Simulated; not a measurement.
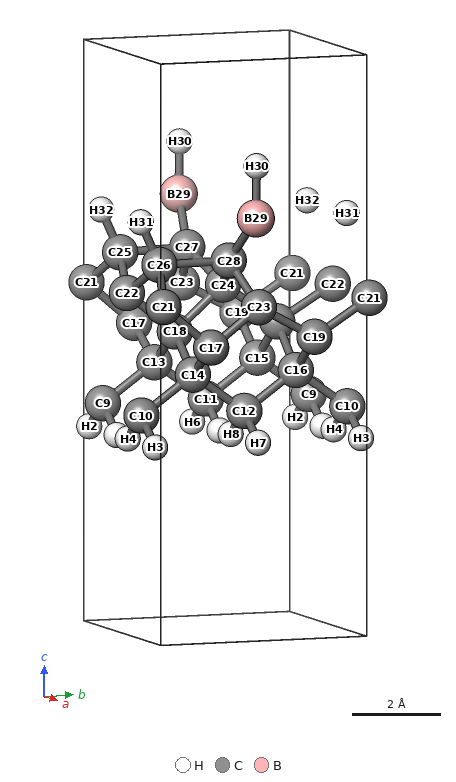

The input geometry (ball-and-stick view of the cell of the calculation, with the vacuum cut short, seen slightly off an axis; atoms are numbered from 1 in the order of the input).

**Molecular dynamics, with input and output: C₂₀H₁₁B (part 1 of 2)**

C₂₀H₁₁B (slab, 32 atoms in the cell), computed with DFT LDA, scalar-relativistic, plane waves, PAW, PAW set soft_1, no spin polarisation.

The input holds or restrains some coordinates. It belongs to a series of runs on one base structure; here: dynamics from the start. Figures and captions count atoms from 1; the log counts them from 0 in places.

**Input**
```yaml
crystal:
  lattice:
    - [5.048742, 0.0, 0.0]
    - [0.0, 5.048742, 0.0]
    - [0.0, 0.0, 15.1647]
  atoms:
    - { symbol: H, position: [0.4277868, 0.0, 0.0659426] }
    - { symbol: H, position: [0.0722132, 0.0, 0.0659426] }
    - { symbol: H, position: [0.9277868, 0.0, 0.0659426] }
    - { symbol: H, position: [0.5722132, 0.0, 0.0659426] }
    - { symbol: H, position: [0.4277868, 0.5, 0.0659426] }
    - { symbol: H, position: [0.0722132, 0.5, 0.0659426] }
    - { symbol: H, position: [0.9277868, 0.5, 0.0659426] }
    - { symbol: H, position: [0.5722132, 0.5, 0.0659426] }
    - { symbol: C, position: [0.25, 0.0, 0.1077964] }
    - { symbol: C, position: [0.75, 0.0, 0.1077964] }
    - { symbol: C, position: [0.25, 0.5, 0.1077964] }
    - { symbol: C, position: [0.75, 0.5, 0.1077964] }
    - { symbol: C, position: [0.25, 0.25, 0.1666502] }
    - { symbol: C, position: [0.75, 0.25, 0.1666502] }
    - { symbol: C, position: [0.25, 0.75, 0.1666502] }
    - { symbol: C, position: [0.75, 0.75, 0.1666502] }
    - { symbol: C, position: [5.74e-06, 0.24504068, 0.21749003] }
    - { symbol: C, position: [0.49998884, 0.25594472, 0.22310185] }
    - { symbol: C, position: [-1.918e-05, 0.74701383, 0.22687526] }
    - { symbol: C, position: [0.49998455, 0.75290055, 0.23145696] }
    - { symbol: C, position: [-5.487e-05, 0.01396533, 0.28255522] }
    - { symbol: C, position: [0.499974, 0.02299595, 0.28498683] }
    - { symbol: C, position: [-3.016e-05, 0.47702559, 0.27573045] }
    - { symbol: C, position: [0.49996002, 0.48985925, 0.29122413] }
    - { symbol: C, position: [0.24499135, 0.08564287, 0.33659194] }
    - { symbol: C, position: [0.75492358, 0.08569431, 0.33659102] }
    - { symbol: C, position: [0.23043747, 0.41679244, 0.3391207] }
    - { symbol: C, position: [0.76947708, 0.41680233, 0.33911074] }
    - { symbol: B, position: [-7.646e-05, 0.4620818, 0.41146885] }
    - { symbol: H, position: [-0.00010494, 0.46583095, 0.4912325] }
    - { symbol: H, position: [-0.24322008, -0.00566789, 0.40299237] }
    - { symbol: H, position: [0.24319778, -0.00580136, 0.40298747] }
basis:
  ecutwfc: 420.0
kpoints:
  mp_grid: { grid: [2, 2, 1] }
hamiltonian:
  xc: lda
  pseudopotentials: { kind: paw, paw: { folder: soft_1 } }
scf:
  occupations: { method: fermi_dirac, width: 0.02 }
  lower_state_search: "off"
md:
  timestep: 0.5
  n_steps: 220
  ensemble: nve
  temperature: 600.0
  initial_velocities: maxwell_boltzmann
  seed: 716086
  constraints: [{ sites: [0, 1, 2, 3, 4, 5, 6, 7, 8, 9, 10, 11, 12, 13, 14, 15] }]
```

Launched with:
```bash
dft run input.yaml --threads 1 --pin off --max-ram 3072MiB --backend cpu --events-out ev --progress --plain --runs-dir out
```

**The program's output**
```
Warning: md: disabling space-group detection — thermal motion breaks the input geometry's symmetry, so no spatial operation reduces the k-mesh or symmetrises the density; time reversal is kept, so that k and −k are solved as one point where they differ and the mesh holds both, and exact exchange and, on two spinor components, a DFT+U term hold to it where the run has them: on two components no moment then forms, and a state that bears one, which a typed moment (crystal.atoms[].spin; refused beside efield: under a hybrid functional) reaches, can lie lower, under hf by electronvolts; crystal.symmetry.detect: false (a key that needs symmetry detection or time reversal refuses this as the deck is read) with time_reversal: false beside it drops time reversal too
Warning: [file] the record states the generating functional pbe (its physics header spells it `PBE`), which answers neither for hamiltonian.xc's functional nor for the lda family's — results may be inconsistent (PPs are generated against a specific XC)
Warning: [file] the record states the generating functional pbe (its physics header spells it `PBE`), which answers neither for hamiltonian.xc's functional nor for the lda family's — results may be inconsistent (PPs are generated against a specific XC)
Warning: [file] the record states the generating functional pbe (its physics header spells it `PBE`), which answers neither for hamiltonian.xc's functional nor for the lda family's — results may be inconsistent (PPs are generated against a specific XC)
Engine: dft, aarch64-unknown-linux-gnu
Pseudopotentials: kind: paw
Pseudopotential: H, paw, valence charge 1, recommended cutoff 420 eV (normal), [file]
Pseudopotential: C, paw, valence charge 4, recommended cutoff 420 eV (normal), [file]
Pseudopotential: B, paw, valence charge 3, recommended cutoff 420 eV (normal), [file]
Functional definition: SPW92
  exchange = slater_x
  correlation = pw_c
Crystal: 32 atoms, lattice volume = 386.545 Å³
Basis set: ecut = 420 eV, 7551 PW (Γ)
Bands: 79, of which v1, the nominal top of the filled ones, is band 47 counted from 1 (46 counted from 0)
Symmetry: 1 space group operations
k-points: 4
Non-local potential: H, projectors of the file, l = 0: 2, l = 1: 1
Non-local potential: C, projectors of the file, l = 0: 2, l = 1: 2, l = 2: 1
Non-local potential: B, projectors of the file, l = 0: 2, l = 1: 2, l = 2: 1
PAW form: soft (Blöchl's): semilocal exchange-correlation on the pseudo side does not see the compensation charge
PAW frozen core: C, regenerated for the run's functional, and the local potential with it (the file was generated under x = pbe(κ = 0.804, μ = 0.2195149727645171), c = pbe(β = 0.06672455060314922))
PAW frozen core: B, regenerated for the run's functional, and the local potential with it (the file was generated under x = pbe(κ = 0.804, μ = 0.2195149727645171), c = pbe(β = 0.06672455060314922))
PAW one-centre angular grid: H, 110 points (default); XC on 64 Gauss nodes
PAW one-centre angular grid: C, 110 points (default); XC on 64 Gauss nodes
PAW one-centre angular grid: B, 110 points (default); XC on 64 Gauss nodes
Initial density: superposition of atomic densities (neutral atoms: chi_scale 0, normalization atom)
Initial wavefunctions: pseudopotential atomic-orbital guess
Functional: x = slater, c = lda
SCF iter   1: F=—  HF=-5179.478791 eV  |F-HF|=—  |Δ(HF+E_count)|=         —  Δρ=9.93e-2  dr2=3.70e1  ethr=3.10e-3  ⟨swp⟩=8.2  Hψ=1689  notcnv=0  defer=68
preconditioner: auto → Resta (q_TF=auto, 2.155 Å⁻¹)  ε∞=2.2  [insulator: Δε(μ)=3.297 eV  Ē_g=16.748 eV  σ=0.020 eV  W_gap=1.00  n_scr=74 (ndim 8)  ℏωp=18.3 eV  f_vac=0.465  D(μ)=0.00/eV (n_scr^D=0)  ε∞_Penn≈2.2  vacuum switching on, ρ_ref=2.0e-2 e/Å³]
SCF iter   2: F=—  HF=-5167.017609 eV  |F-HF|=—  |Δ(HF+E_count)|=    1.25e1  Δρ=4.48e-2  dr2=6.23e0  ethr=3.10e-3  ⟨swp⟩=3.8  Hψ=684  notcnv=0  defer=102
SCF iter   3: F=—  HF=-5164.524186 eV  |F-HF|=—  |Δ(HF+E_count)|=    2.49e0  Δρ=8.12e-3  dr2=2.81e-1  ethr=3.10e-3  ⟨swp⟩=3.8  Hψ=618  notcnv=0  defer=102
SCF iter   4: F=—  HF=-5164.454902 eV  |F-HF|=—  |Δ(HF+E_count)|=   6.93e-2  Δρ=2.37e-3  dr2=1.75e-2  ethr=2.99e-4  ⟨swp⟩=3.8  Hψ=463  notcnv=0  defer=102
SCF iter   5: F=—  HF=-5164.455288 eV  |F-HF|=—  |Δ(HF+E_count)|=   3.86e-4  Δρ=7.97e-4  dr2=1.99e-3  ethr=1.86e-5  ⟨swp⟩=3.2  Hψ=492  notcnv=0  defer=102
SCF iter   6: F=—  HF=-5164.455618 eV  |F-HF|=—  |Δ(HF+E_count)|=   3.31e-4  Δρ=1.85e-4  dr2=1.62e-4  ethr=2.11e-6  ⟨swp⟩=2.8  Hψ=446  notcnv=0  defer=102
SCF iter   7: F=—  HF=-5164.455635 eV  |F-HF|=—  |Δ(HF+E_count)|=   1.69e-5  Δρ=5.16e-5  dr2=1.14e-5  ethr=1.72e-7  ⟨swp⟩=2.0  Hψ=349  notcnv=0  defer=102
SCF iter   8: F=—  HF=-5164.455838 eV  |F-HF|=—  |Δ(HF+E_count)|=   2.02e-4  Δρ=1.77e-5  dr2=1.00e-6  ethr=1.21e-8  ⟨swp⟩=2.5  Hψ=469  notcnv=0  defer=102
SCF iter   9: F=—  HF=-5164.455838 eV  |F-HF|=—  |Δ(HF+E_count)|=   1.81e-8  Δρ=4.58e-6  dr2=6.26e-8  ethr=1.07e-9  ⟨swp⟩=2.0  Hψ=389  notcnv=0  defer=102
SCF iter  10: F=-5164.455838 eV  HF=-5164.455838 eV  |F-HF|=3.77e-10  |Δ(HF+E_count)|=   1.26e-8  Δρ=1.11e-6  dr2=4.24e-9  ethr=3.40e-11  ⟨swp⟩=5.0  Hψ=910  notcnv=0
SCF 1 converged in 10 iterations: F = -5164.455838 eV  dr2 = 4.24e-9
  greatest PAW one-centre occupation: 0.661 electrons in one spin orbital (limit 2), on the C atom at site 16 (counted from 0), in its partial waves of l = 0
md step     0: t =     0.00 fs  T =   600.0 K  F+E_penalty+E_count = -5164.45583762 eV  E_kin = 1.240896 eV  conserved = -5163.21494163 eV  (10 SCF iters)
Initial density: handed on by an earlier stage of this run
Initial wavefunctions: those handed on with the density
iter 1 solved again at ethr=7.66e-6 eV; its pass at ethr=3.10e-3 eV (dr2=7.20e-3 eV) is discarded
SCF iter   1: F=—  HF=-5164.442734 eV  |F-HF|=—  |Δ(HF+E_count)|=         —  Δρ=1.65e-3  dr2=7.29e-3  ethr=7.66e-6  ⟨swp⟩=7.8  Hψ=1764  notcnv=0  defer=1
preconditioner: auto → Resta (q_TF=auto, 2.155 Å⁻¹)  ε∞=2.5  [insulator: Δε(μ)=0.885 eV  Ē_g=15.196 eV  σ=0.020 eV  W_gap=1.00  n_scr=74 (ndim 8)  ℏωp=18.3 eV  f_vac=0.507  D(μ)=0.00/eV (n_scr^D=0)  ε∞_Penn≈2.5  vacuum switching on, ρ_ref=1.7e-2 e/Å³]
SCF iter   2: F=—  HF=-5164.440789 eV  |F-HF|=—  |Δ(HF+E_count)|=   1.94e-3  Δρ=7.37e-4  dr2=1.04e-3  ethr=7.66e-6  ⟨swp⟩=2.0  Hψ=510  notcnv=0
SCF iter   3: F=—  HF=-5164.440578 eV  |F-HF|=—  |Δ(HF+E_count)|=   2.11e-4  Δρ=1.74e-4  dr2=5.95e-5  ethr=1.10e-6  ⟨swp⟩=2.0  Hψ=437  notcnv=0
SCF iter   4: F=—  HF=-5164.440563 eV  |F-HF|=—  |Δ(HF+E_count)|=   1.57e-5  Δρ=3.34e-5  dr2=2.52e-6  ethr=6.33e-8  ⟨swp⟩=2.0  Hψ=466  notcnv=0
SCF iter   5: F=—  HF=-5164.440771 eV  |F-HF|=—  |Δ(HF+E_count)|=   2.09e-4  Δρ=8.86e-6  dr2=3.35e-7  ethr=2.68e-9  ⟨swp⟩=2.0  Hψ=500  notcnv=0
SCF iter   6: F=-5164.440771 eV  HF=-5164.440771 eV  |F-HF|=1.30e-9  |Δ(HF+E_count)|=   3.42e-8  Δρ=2.24e-6  dr2=1.94e-8  ethr=3.40e-11  ⟨swp⟩=4.0  Hψ=1234  notcnv=0
SCF 2 converged in 6 iterations: F = -5164.440771 eV  dr2 = 1.94e-8
  greatest PAW one-centre occupation: 0.661 electrons in one spin orbital (limit 2), on the C atom at site 8 (counted from 0), in its partial waves of l = 0
md step     1: t =     0.50 fs  T =   592.8 K  F+E_penalty+E_count = -5164.44077143 eV  E_kin = 1.225968 eV  conserved = -5163.21480376 eV  (6 SCF iters)
[... from here on the SCF iterations and repeated set-up lines of each step are left out, up to the last step ...]
md step     2: t =     1.00 fs  T =   572.5 K  F+E_penalty+E_count = -5164.39845912 eV  E_kin = 1.183952 eV  conserved = -5163.21450684 eV  (6 SCF iters)
md step     3: t =     1.50 fs  T =   541.2 K  F+E_penalty+E_count = -5164.33346555 eV  E_kin = 1.119346 eV  conserved = -5163.21411937 eV  (6 SCF iters)
md step     4: t =     2.00 fs  T =   502.0 K  F+E_penalty+E_count = -5164.25184030 eV  E_kin = 1.038134 eV  conserved = -5163.21370590 eV  (6 SCF iters)
md step     5: t =     2.50 fs  T =   457.8 K  F+E_penalty+E_count = -5164.16009806 eV  E_kin = 0.946781 eV  conserved = -5163.21331671 eV  (3 SCF iters)
md step     6: t =     3.00 fs  T =   411.7 K  F+E_penalty+E_count = -5164.06441208 eV  E_kin = 0.851427 eV  conserved = -5163.21298516 eV  (3 SCF iters)
md step     7: t =     3.50 fs  T =   366.2 K  F+E_penalty+E_count = -5163.97005583 eV  E_kin = 0.757324 eV  conserved = -5163.21273133 eV  (3 SCF iters)
md step     8: t =     4.00 fs  T =   323.2 K  F+E_penalty+E_count = -5163.88106597 eV  E_kin = 0.668501 eV  conserved = -5163.21256471 eV  (3 SCF iters)
md step     9: t =     4.50 fs  T =   284.1 K  F+E_penalty+E_count = -5163.80008668 eV  E_kin = 0.587602 eV  conserved = -5163.21248495 eV  (2 SCF iters)
md step    10: t =     5.00 fs  T =   249.4 K  F+E_penalty+E_count = -5163.72837651 eV  E_kin = 0.515894 eV  conserved = -5163.21248270 eV  (6 SCF iters)
md step    11: t =     5.50 fs  T =   219.3 K  F+E_penalty+E_count = -5163.66598371 eV  E_kin = 0.453447 eV  conserved = -5163.21253692 eV  (3 SCF iters)
md step    12: t =     6.00 fs  T =   193.2 K  F+E_penalty+E_count = -5163.61210375 eV  E_kin = 0.399489 eV  conserved = -5163.21261468 eV  (3 SCF iters)
md step    13: t =     6.50 fs  T =   170.6 K  F+E_penalty+E_count = -5163.56560847 eV  E_kin = 0.352931 eV  conserved = -5163.21267723 eV  (3 SCF iters)
md step    14: t =     7.00 fs  T =   151.3 K  F+E_penalty+E_count = -5163.52566901 eV  E_kin = 0.312981 eV  conserved = -5163.21268845 eV  (3 SCF iters)
md step    15: t =     7.50 fs  T =   135.2 K  F+E_penalty+E_count = -5163.49230515 eV  E_kin = 0.279676 eV  conserved = -5163.21262887 eV  (3 SCF iters)
md step    16: t =     8.00 fs  T =   122.9 K  F+E_penalty+E_count = -5163.46665256 eV  E_kin = 0.254145 eV  conserved = -5163.21250729 eV  (3 SCF iters)
md step    17: t =     8.50 fs  T =   115.3 K  F+E_penalty+E_count = -5163.45080655 eV  E_kin = 0.238449 eV  conserved = -5163.21235788 eV  (3 SCF iters)
md step    18: t =     9.00 fs  T =   113.7 K  F+E_penalty+E_count = -5163.44727512 eV  E_kin = 0.235049 eV  conserved = -5163.21222613 eV  (3 SCF iters)
md step    19: t =     9.50 fs  T =   119.0 K  F+E_penalty+E_count = -5163.45824414 eV  E_kin = 0.246089 eV  conserved = -5163.21215536 eV  (3 SCF iters)
md step    20: t =    10.00 fs  T =   131.9 K  F+E_penalty+E_count = -5163.48487423 eV  E_kin = 0.272694 eV  conserved = -5163.21218042 eV  (6 SCF iters)
md step    21: t =    10.50 fs  T =   152.0 K  F+E_penalty+E_count = -5163.52674611 eV  E_kin = 0.314422 eV  conserved = -5163.21232407 eV  (4 SCF iters)
md step    22: t =    11.00 fs  T =   178.4 K  F+E_penalty+E_count = -5163.58152604 eV  E_kin = 0.368939 eV  conserved = -5163.21258698 eV  (3 SCF iters)
md step    23: t =    11.50 fs  T =   208.9 K  F+E_penalty+E_count = -5163.64499761 eV  E_kin = 0.432063 eV  conserved = -5163.21293479 eV  (3 SCF iters)
md step    24: t =    12.00 fs  T =   240.9 K  F+E_penalty+E_count = -5163.71162235 eV  E_kin = 0.498322 eV  conserved = -5163.21330050 eV  (3 SCF iters)
md step    25: t =    12.50 fs  T =   271.7 K  F+E_penalty+E_count = -5163.77556874 eV  E_kin = 0.561959 eV  conserved = -5163.21360958 eV  (3 SCF iters)
md step    26: t =    13.00 fs  T =   298.8 K  F+E_penalty+E_count = -5163.83185501 eV  E_kin = 0.618045 eV  conserved = -5163.21381037 eV  (3 SCF iters)
md step    27: t =    13.50 fs  T =   320.7 K  F+E_penalty+E_count = -5163.87716188 eV  E_kin = 0.663272 eV  conserved = -5163.21388955 eV  (3 SCF iters)
md step    28: t =    14.00 fs  T =   336.6 K  F+E_penalty+E_count = -5163.91007092 eV  E_kin = 0.696203 eV  conserved = -5163.21386747 eV  (3 SCF iters)
md step    29: t =    14.50 fs  T =   346.7 K  F+E_penalty+E_count = -5163.93077871 eV  E_kin = 0.716996 eV  conserved = -5163.21378234 eV  (3 SCF iters)
md step    30: t =    15.00 fs  T =   351.4 K  F+E_penalty+E_count = -5163.94051910 eV  E_kin = 0.726844 eV  conserved = -5163.21367472 eV  (6 SCF iters)
md step    31: t =    15.50 fs  T =   351.7 K  F+E_penalty+E_count = -5163.94094635 eV  E_kin = 0.727372 eV  conserved = -5163.21357435 eV  (3 SCF iters)
md step    32: t =    16.00 fs  T =   348.2 K  F+E_penalty+E_count = -5163.93365907 eV  E_kin = 0.720164 eV  conserved = -5163.21349527 eV  (3 SCF iters)
md step    33: t =    16.50 fs  T =   341.6 K  F+E_penalty+E_count = -5163.91995655 eV  E_kin = 0.706520 eV  conserved = -5163.21343697 eV  (3 SCF iters)
md step    34: t =    17.00 fs  T =   332.4 K  F+E_penalty+E_count = -5163.90085260 eV  E_kin = 0.687469 eV  conserved = -5163.21338396 eV  (3 SCF iters)
md step    35: t =    17.50 fs  T =   321.1 K  F+E_penalty+E_count = -5163.87731504 eV  E_kin = 0.664004 eV  conserved = -5163.21331145 eV  (2 SCF iters)
md step    36: t =    18.00 fs  T =   308.2 K  F+E_penalty+E_count = -5163.85063410 eV  E_kin = 0.637437 eV  conserved = -5163.21319666 eV  (3 SCF iters)
md step    37: t =    18.50 fs  T =   294.8 K  F+E_penalty+E_count = -5163.82274468 eV  E_kin = 0.609710 eV  conserved = -5163.21303472 eV  (3 SCF iters)
md step    38: t =    19.00 fs  T =   282.1 K  F+E_penalty+E_count = -5163.79626969 eV  E_kin = 0.583418 eV  conserved = -5163.21285197 eV  (3 SCF iters)
md step    39: t =    19.50 fs  T =   271.5 K  F+E_penalty+E_count = -5163.77410603 eV  E_kin = 0.561402 eV  conserved = -5163.21270362 eV  (3 SCF iters)
md step    40: t =    20.00 fs  T =   264.0 K  F+E_penalty+E_count = -5163.75859047 eV  E_kin = 0.545940 eV  conserved = -5163.21265007 eV  (6 SCF iters)
md step    41: t =    20.50 fs  T =   260.1 K  F+E_penalty+E_count = -5163.75060749 eV  E_kin = 0.537889 eV  conserved = -5163.21271891 eV  (3 SCF iters)
md step    42: t =    21.00 fs  T =   259.3 K  F+E_penalty+E_count = -5163.74919348 eV  E_kin = 0.536315 eV  conserved = -5163.21287856 eV  (3 SCF iters)
md step    43: t =    21.50 fs  T =   260.6 K  F+E_penalty+E_count = -5163.75202004 eV  E_kin = 0.538974 eV  conserved = -5163.21304647 eV  (3 SCF iters)
md step    44: t =    22.00 fs  T =   262.8 K  F+E_penalty+E_count = -5163.75662999 eV  E_kin = 0.543499 eV  conserved = -5163.21313051 eV  (3 SCF iters)
md step    45: t =    22.50 fs  T =   265.3 K  F+E_penalty+E_count = -5163.76179882 eV  E_kin = 0.548717 eV  conserved = -5163.21308136 eV  (3 SCF iters)
md step    46: t =    23.00 fs  T =   268.5 K  F+E_penalty+E_count = -5163.76825962 eV  E_kin = 0.555337 eV  conserved = -5163.21292269 eV  (3 SCF iters)
md step    47: t =    23.50 fs  T =   273.5 K  F+E_penalty+E_count = -5163.77835236 eV  E_kin = 0.565612 eV  conserved = -5163.21274081 eV  (3 SCF iters)
```

Timing: the LDA dynamics run behind this (32 atoms in its input) took 9.1 min on one thread of Arm Neoverse V2, with a peak memory of 0.57 GiB. The host was shared, so the time is rough. The program was a development build.
